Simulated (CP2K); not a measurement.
# Inner-shell spectrum of acetylcyclopropane, part 3 of 3

Aim: the absorption lines of gas-phase acetylcyclopropane (C K edge), atom by atom, and how they depend on functional, basis and the core-level correction.

CP2K 2026.2; core excitations of acetylcyclopropane by linear-response TDDFT with core-valence separation.

So far. Step 4 (GW2X correction, C K edge): Against PBEh(45%) in aug-cc-pVDZ, the leading lines move by +6.41 eV (C1, to 291.02), +6.45 eV (C2, to 288.43), +5.62 eV (C4, to 291.50) and +5.88 eV (C5, to 289.23). Step 5 (Another functional, C K edge): Against PBEh(45%) in aug-cc-pVDZ, the leading lines move by +1.85 eV (C1, to 286.46), +1.97 eV (C2, to 283.95) and +2.08 eV (C4, to 287.96); the strength of C1's goes from 0.0223 to 0.0211.

### 7. Scalar relativity, C K edge

Level of this step: core excitations by linear-response TDDFT with core-valence separation, all-electron GAPW, PBEh(45%) (CP2K).

Changed: relativity from none to ZORA.

Contents of run.inp:

```
&GLOBAL
  PROJECT mol
  RUN_TYPE ENERGY
  PRINT_LEVEL LOW
  PREFERRED_DIAG_LIBRARY SCALAPACK
&END GLOBAL
&FORCE_EVAL
  &DFT
    BASIS_SET_FILE_NAME EMSL_BASIS_SETS
    POTENTIAL_FILE_NAME POTENTIAL
    AUTO_BASIS RI_XAS MEDIUM
    CHARGE 0
    &MGRID
      CUTOFF 300
      REL_CUTOFF 50
      NGRIDS 5
    &END MGRID
    &QS
      METHOD GAPW
    &END QS
    &POISSON
      PERIODIC NONE
      PSOLVER WAVELET
    &END POISSON
    &SCF
      SCF_GUESS ATOMIC
      EPS_SCF 1.0E-07
      MAX_SCF 60
    &END SCF
    &RELATIVISTIC
      METHOD ZORA
      ZORA_TYPE MP
      TRANSFORMATION ATOM
    &END RELATIVISTIC
    &XC
      &XC_FUNCTIONAL
        &HYB_GGA_XC_PBEH
          _BETA 0.45
        &END HYB_GGA_XC_PBEH
      &END XC_FUNCTIONAL
      &HF
        FRACTION 0.45
        &MEMORY
          MAX_MEMORY 4800
        &END MEMORY
      &END HF
    &END XC
    &XAS_TDP
      &DONOR_STATES
        DEFINE_EXCITED BY_INDEX
        ATOM_LIST 1 2 4 5
        STATE_TYPES 1s 1s 1s 1s
        N_SEARCH 6
        LOCALIZE
      &END DONOR_STATES
      TAMM_DANCOFF T
      N_EXCITED 30
      GRID C 150 200
      &KERNEL
        RI_REGION 3
        &XC_FUNCTIONAL
          &HYB_GGA_XC_PBEH
            _BETA 0.45
          &END HYB_GGA_XC_PBEH
        &END XC_FUNCTIONAL
        &EXACT_EXCHANGE
          FRACTION 0.45
        &END EXACT_EXCHANGE
      &END KERNEL
    &END XAS_TDP
    &LOCALIZE
    &END LOCALIZE
  &END DFT
  &SUBSYS
    &CELL
      ABC 14 14 14
      PERIODIC NONE
    &END CELL
    &TOPOLOGY
      &CENTER_COORDINATES
      &END CENTER_COORDINATES
    &END TOPOLOGY
    &COORD
      C     2.170660    0.057291   -0.198691
      C     0.816966   -0.364734    0.334170
      O     0.707735   -1.193918    1.237619
      C    -0.376647    0.277236   -0.288601
      C    -1.579499    0.541708    0.616950
      C    -1.653003   -0.556202   -0.389214
      H     2.234726   -0.148542   -1.277797
      H     2.967223   -0.476996    0.329024
      H     2.304683    1.142575   -0.074977
      H    -0.187158    0.996444   -1.084428
      H    -1.442932    0.255867    1.658790
      H    -2.134666    1.460948    0.438792
      H    -1.567098   -1.577238   -0.020790
      H    -2.260988   -0.414437   -1.280846
    &END COORD
    &KIND C
      BASIS_SET aug-cc-pVDZ
      POTENTIAL ALL
    &END KIND
    &KIND O
      BASIS_SET aug-cc-pVDZ
      POTENTIAL ALL
    &END KIND
    &KIND H
      BASIS_SET aug-cc-pVDZ
      POTENTIAL ALL
    &END KIND
  &END SUBSYS
&END FORCE_EVAL
```

Run with:

```console
OMP_NUM_THREADS=2 cp2k.psmp -i run.inp -o run.out
```

Numbers of over 12 decimals in the logs are rounded to 6 here.

Output:

```text
 [... SCF ...]
 Total energy:                                              -270.464202
 [...]
  # Start of calculations for donor state of type 1s for atom   2 of kind C
    The following localized MO(s) have been associated with the donor state(s)
    based on the overlap with the components of a minimal STO basis:
                                             Spin   MO index     overlap(sum)
                                                1          2          0.98312
[...]
Mulliken population analysis retricted to the associated MO(s) yields:
                                                  Spin  MO index     charge
                                                     1         4      0.986
    Calculations done:
    First singlet XAS excitation energy (eV):                283.641507
  !===========================================================================!
  !     End of TDDFPT driven X-rays absorption spectroscopy calculations      !
  !===========================================================================!
 ENERGY| Total FORCE_EVAL ( QS ) energy [hartree]           -270.464202
```

Wall time 2 min (2 threads of Arm Neoverse V1, shared host); peak memory 2.6 GiB.

Against PBEh(45%) in aug-cc-pVDZ, the leading lines move by +0.29 eV (C1, to 284.90), +0.31 eV (C2, to 282.29), +0.28 eV (C4, to 286.16) and +0.29 eV (C5, to 283.64).

### 8. A changed run, C K edge

In this try the input is made faulty on purpose, to show what that does.

Contents of run.inp:

```
&GLOBAL
  PROJECT mol
  RUN_TYPE ENERGY
  PRINT_LEVEL LOW
  PREFERRED_DIAG_LIBRARY SCALAPACK
&END GLOBAL
&FORCE_EVAL
  &DFT
    BASIS_SET_FILE_NAME EMSL_BASIS_SETS
    POTENTIAL_FILE_NAME POTENTIAL
    AUTO_BASIS RI_XAS MEDIUM
    CHARGE 0
    &MGRID
      CUTOFF 300
      REL_CUTOFF 50
      NGRIDS 5
    &END MGRID
    &QS
      METHOD GAPW
    &END QS
    &POISSON
      PERIODIC NONE
      PSOLVER WAVELET
    &END POISSON
    &SCF
      SCF_GUESS RESTART
      EPS_SCF 1.0E-07
      MAX_SCF 60
    &END SCF
    &XC
      &XC_FUNCTIONAL
        &HYB_GGA_XC_PBEH
          _BETA 0.45
        &END HYB_GGA_XC_PBEH
      &END XC_FUNCTIONAL
      &HF
        FRACTION 0.45
        &MEMORY
          MAX_MEMORY 4800
        &END MEMORY
      &END HF
    &END XC
    &XAS_TDP
      &DONOR_STATES
        DEFINE_EXCITED BY_INDEX
        ATOM_LIST 1 2 4 5
        STATE_TYPES 1s 1s 1s 1s
        N_SEARCH 6
      &END DONOR_STATES
      TAMM_DANCOFF T
      N_EXCITED 30
      GRID C 150 200
      &KERNEL
        RI_REGION 3
        &XC_FUNCTIONAL
          &HYB_GGA_XC_PBEH
            _BETA 0.45
          &END HYB_GGA_XC_PBEH
        &END XC_FUNCTIONAL
        &EXACT_EXCHANGE
          FRACTION 0.45
        &END EXACT_EXCHANGE
      &END KERNEL
    &END XAS_TDP
  &END DFT
  &SUBSYS
    &CELL
      ABC 14 14 14
      PERIODIC NONE
    &END CELL
    &TOPOLOGY
      &CENTER_COORDINATES
      &END CENTER_COORDINATES
    &END TOPOLOGY
    &COORD
      C     2.170660    0.057291   -0.198691
      C     0.816966   -0.364734    0.334170
      O     0.707735   -1.193918    1.237619
      C    -0.376647    0.277236   -0.288601
      C    -1.579499    0.541708    0.616950
      C    -1.653003   -0.556202   -0.389214
      H     2.234726   -0.148542   -1.277797
      H     2.967223   -0.476996    0.329024
      H     2.304683    1.142575   -0.074977
      H    -0.187158    0.996444   -1.084428
      H    -1.442932    0.255867    1.658790
      H    -2.134666    1.460948    0.438792
      H    -1.567098   -1.577238   -0.020790
      H    -2.260988   -0.414437   -1.280846
    &END COORD
    &KIND C
      BASIS_SET aug-cc-pVDZ
      POTENTIAL ALL
    &END KIND
    &KIND O
      BASIS_SET aug-cc-pVDZ
      POTENTIAL ALL
    &END KIND
    &KIND H
      BASIS_SET aug-cc-pVDZ
      POTENTIAL ALL
    &END KIND
  &END SUBSYS
&END FORCE_EVAL
```

Output:

```text
 [... SCF ...]
 Total energy:                                              -270.288936
 [...]
  # Start of calculations for donor state of type 1s for atom   2 of kind C
    The following canonical MO(s) have been associated with the donor state(s)
    based on the overlap with the components of a minimal STO basis:
                                             Spin   MO index     overlap(sum)
                                                1          2          0.99169
[...]
Mulliken population analysis retricted to the associated MO(s) yields:
                                                  Spin  MO index     charge
                                                     1         4      0.609
    Calculations done:
    First singlet XAS excitation energy (eV):                284.769394
  !===========================================================================!
  !     End of TDDFPT driven X-rays absorption spectroscopy calculations      !
  !===========================================================================!
 ENERGY| Total FORCE_EVAL ( QS ) energy [hartree]           -270.288936
```

It took 44 s on 2 threads; peak memory 2.5 GiB.

The input has a fault: the core orbitals of equivalent atoms are not localised. Against PBEh(45%) in aug-cc-pVDZ, the leading lines move by 0.00 eV (C1, to 284.61), 0.00 eV (C2, to 281.98) and +0.02 eV (C4, to 285.90). For C5 the rule picks another line of the list in the two runs, so no shift is given.

The donor orbital has only 61 % of its charge on the excited atom.

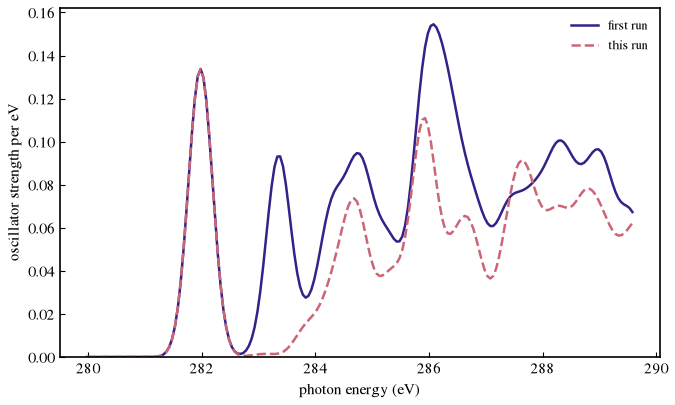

This run beside the first.

### 9. The C K edge level by level

```
           level  exact exchange (%)  C1 (eV)  C2 (eV)  C4 (eV)  C5 (eV)
       PBEh(45%)                  45  284.61*   281.98  285.88*   283.35
       BHandHLYP                  50  286.46*   283.95  287.96*  285.84*
PBEh(45%) + GW2X                  45  291.02*   288.43  291.50*   289.23
```

Leading lines; a star marks one with a weaker line over the strength cut below it.

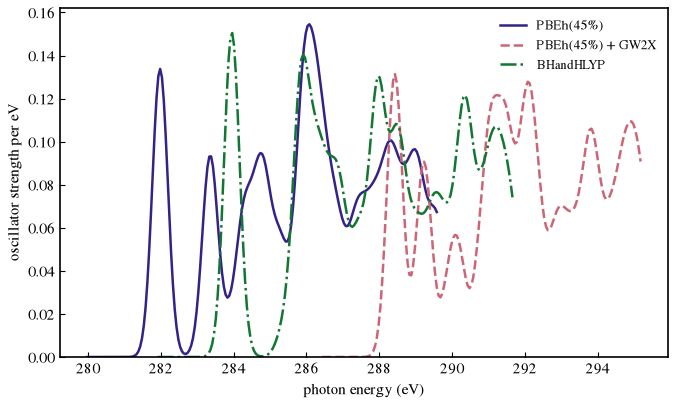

The spectrum at each level.

### 10. Results

```
C 1s ionisation energy, PBEh(45%) + GW2X  : C1 292.43, C2 294.92, C4 292.02 and C5 292.14 eV
C K edge, leading lines, PBEh(45%) + GW2X : C1 291.02 eV, C2 288.43 eV, C4 291.50 eV and C5 289.23 eV
```

What this shows: ZORA raises the C K line by 0.29 eV in this basis. At PBEh(45%) + GW2X the leading lines run from C2 (bonded to 2 C and O) to C4 (bonded to 3 C and H) over 3.07 eV. Lines are vertical, at one geometry, with no vibrational structure. GW2X ionisation energies and lines can be off by 1 to 2 eV either way, and a good line position may hide errors that cancel. These values hold no scalar relativity, about 0.1 eV for C 1s. Rydberg lines, and the discretised continuum above threshold, depend on the basis and the box.

[Banner, clock and machine lines of the logs are left out without a mark of their own.]

[Logs are printed without paths, hosts, clocks, repeated set-up lines and the standing remarks that a program may print on its own settings, such as how far it seeks lower states.]

[Hosts, paths, dates, database ids (printed as entryN), source tags and the programs' standing remarks are cut or masked in the printed files.]
